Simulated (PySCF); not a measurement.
# BSiH3SF2: one change and its effect

System: BSiH3SF2.
Method of the first run: GIAO PBE0/6-31G* NMR shielding, non-relativistic, gas phase (PySCF 2.14.0).

The geometry comes from this level: PBE0-D3(BJ)/def2-SVP. Text and figures count atoms from 1; the logs count them from 0 in places.

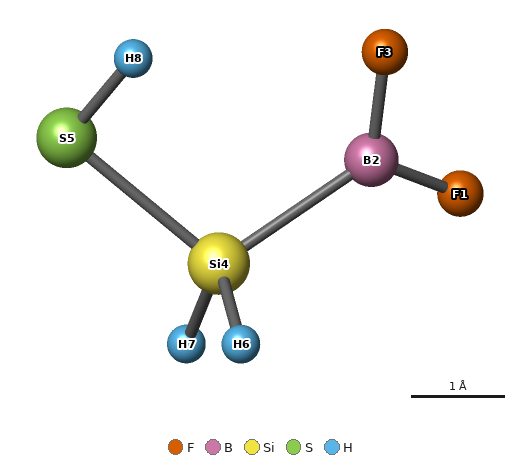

Fig. 1: The structure as given in the input (ball-and-stick view, seen at a tilt; atoms are numbered from 1 in the order of the input).

**The input, the first run**
```
{"job": {"kind": "nmr", "xc": "PBE0", "basis": "6-31G*", "pop": true}, "charge": 0, "multiplicity": 1}
F      1.517547    -1.952508    -0.357643
B      1.110086    -0.754061     0.003537
F      2.043777     0.095087     0.391591
Si    -0.836558    -0.178513    -0.011975
S     -0.878699     1.897891    -0.577956
H     -1.446221    -0.434116     1.331656
H     -1.630172    -0.913330    -1.037515
H      0.176237     2.220268     0.203571
```

The first line tells a small driver script what to run in PySCF; the rest is the geometry in Å.

Command:
```bash
OMP_NUM_THREADS=1 python <driver script> task.json out
```

Hardware: 1 CPU thread, shared host.

**Output (the first run)**
```
coarse grid: 8368 points
cycle   1  E = -913.5739728988  dE =  3.696e-01  |g| = 6.511e-01  |ddm| = 2.627e+00
cycle   2  E = -913.4975342736  dE =  7.644e-02  |g| = 9.504e-01  |ddm| = 1.047e+00
cycle   3  E = -913.6523960740  dE = -1.549e-01  |g| = 3.349e-02  |ddm| = 6.013e-01
cycle   4  E = -913.6526426662  dE = -2.466e-04  |g| = 1.667e-02  |ddm| = 6.725e-02
cycle   5  E = -913.6527335690  dE = -9.090e-05  |g| = 3.090e-03  |ddm| = 2.857e-02
cycle   6  E = -913.6527368770  dE = -3.308e-06  |g| = 8.435e-04  |ddm| = 5.609e-03
final grid: 74208 points
cycle   7  E = -913.6228887607  dE = -2.168e-05  |g| = 3.162e-03  |ddm| = 1.867e-02
cycle   8  E = -913.6228886234  dE =  1.372e-07  |g| = 3.291e-03  |ddm| = 9.543e-03
cycle   9  E = -913.6228921246  dE = -3.501e-06  |g| = 3.582e-04  |ddm| = 4.876e-03
cycle  10  E = -913.6228921483  dE = -2.370e-08  |g| = 1.309e-04  |ddm| = 3.618e-04
cycle  11  E = -913.6228921510  dE = -2.776e-09  |g| = 3.402e-05  |ddm| = 1.174e-04
cycle  12  E = -913.6228921514  dE = -3.347e-10  |g| = 7.858e-06  |ddm| = 4.906e-05
converged SCF energy = -913.6228921514

GIAO shielding tensors (ppm)
atom      isotropic    diamagn.    paramagn.     s11        s22        s33       span
  0 F      219.484     468.324    -248.840     18.395    279.206    360.852    342.457
  1 B       84.984     197.964    -112.980     65.585     93.840     95.528     29.943
  2 F      216.646     470.346    -253.700      5.633    275.836    368.469    362.837
  3 Si     454.194     882.159    -427.965    408.132    441.325    513.126    104.994
  4 S      797.520    1056.464    -258.944    671.353    723.912    997.296    325.943
  5 H       27.312      28.928      -1.615     23.593     25.518     32.825      9.232
  6 H       27.410      28.927      -1.516     24.154     25.477     32.601      8.447
  7 H       32.026      30.762       1.264     23.886     29.314     42.878     18.992
```

The input of the second run differs as follows (lines with − go, lines with + come):
```diff
-"basis": "6-31G*"
+"basis": "cc-pVDZ"
```

What does this change do to the results?

The total energy of the second run is 35.6 kcal/mol lower, which measures the change of settings and not a stability. The LUMO goes from −0.99 to −1.10 eV. The dipole moment goes from 1.13 to 0.79 D. Of all shieldings, the largest change is that of S5, by +24.4 ppm. The number of SCF iterations is the same. The basis functions go from 84 to 93.

**Output (the second run)**
```
coarse grid: 8368 points
cycle   1  E = -913.5966589703  dE =  3.961e-01  |g| = 6.263e-01  |ddm| = 5.193e+00
cycle   2  E = -913.5195460177  dE =  7.711e-02  |g| = 9.316e-01  |ddm| = 2.064e+00
cycle   3  E = -913.6696759424  dE = -1.501e-01  |g| = 3.083e-02  |ddm| = 1.175e+00
cycle   4  E = -913.6698573157  dE = -1.814e-04  |g| = 1.670e-02  |ddm| = 1.044e-01
cycle   5  E = -913.6699433091  dE = -8.599e-05  |g| = 2.585e-03  |ddm| = 4.288e-02
cycle   6  E = -913.6699456873  dE = -2.378e-06  |g| = 7.608e-04  |ddm| = 7.897e-03
final grid: 74208 points
cycle   7  E = -913.6796919297  dE = -3.313e-05  |g| = 3.014e-03  |ddm| = 3.746e-02
cycle   8  E = -913.6796918786  dE =  5.110e-08  |g| = 3.007e-03  |ddm| = 1.478e-02
cycle   9  E = -913.6796946106  dE = -2.732e-06  |g| = 2.752e-04  |ddm| = 7.534e-03
cycle  10  E = -913.6796946269  dE = -1.637e-08  |g| = 1.353e-04  |ddm| = 6.936e-04
cycle  11  E = -913.6796946300  dE = -3.072e-09  |g| = 4.345e-05  |ddm| = 2.066e-04
cycle  12  E = -913.6796946304  dE = -4.181e-10  |g| = 5.996e-06  |ddm| = 7.754e-05
converged SCF energy = -913.6796946304

GIAO shielding tensors (ppm)
atom      isotropic    diamagn.    paramagn.     s11        s22        s33       span
  0 F      218.220     461.447    -243.227     15.595    276.260    362.805    347.210
  1 B       84.134     202.783    -118.649     59.244     94.287     98.872     39.628
  2 F      218.174     463.931    -245.757      4.359    278.791    371.371    367.012
  3 Si     471.267     883.899    -412.632    429.028    457.080    527.692     98.664
  4 S      821.948    1057.354    -235.406    712.975    753.095    999.776    286.801
  5 H       26.778      29.567      -2.790     22.841     24.832     32.660      9.819
  6 H       26.972      29.531      -2.559     23.646     24.932     32.337      8.691
  7 H       31.519      30.902       0.617     23.077     28.651     42.829     19.752
```

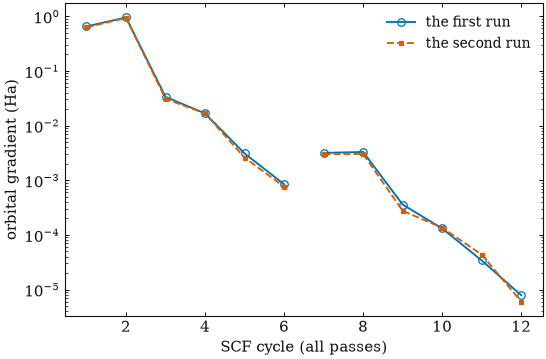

Fig. 2: Convergence of the two runs: orbital gradient against the SCF cycle. A break in a curve parts two SCF passes (coarse and final grid). The first run takes 12 cycles in all, and the second run takes 12.

**The two runs side by side**

| quantity | the first run | the second run |
| --- | --- | --- |
| outcome | converged | converged |
| total energy (hartree) | −913.622892 | −913.679695 |
| HOMO (eV) | −7.43 | −7.43 |
| LUMO (eV) | −0.99 | −1.10 |
| dipole moment (D) | 1.13 | 0.79 |
| shielding of F1 (ppm) | 219.5 | 218.2 |
| shielding of B2 (ppm) | 85.0 | 84.1 |
| shielding of F3 (ppm) | 216.6 | 218.2 |
| shielding of Si4 (ppm) | 454.2 | 471.3 |
| shielding of S5 (ppm) | 797.5 | 821.9 |
| shielding of H6 (ppm) | 27.3 | 26.8 |
| shielding of H8 (ppm) | 32.0 | 31.5 |
| SCF iterations | 12 | 12 |
| basis functions | 84 | 93 |
| wall time (shared host) | 6 s | 6.7 s |

Hardware for the timed runs behind this: one thread of Arm Neoverse V1. The machines were shared with other jobs.
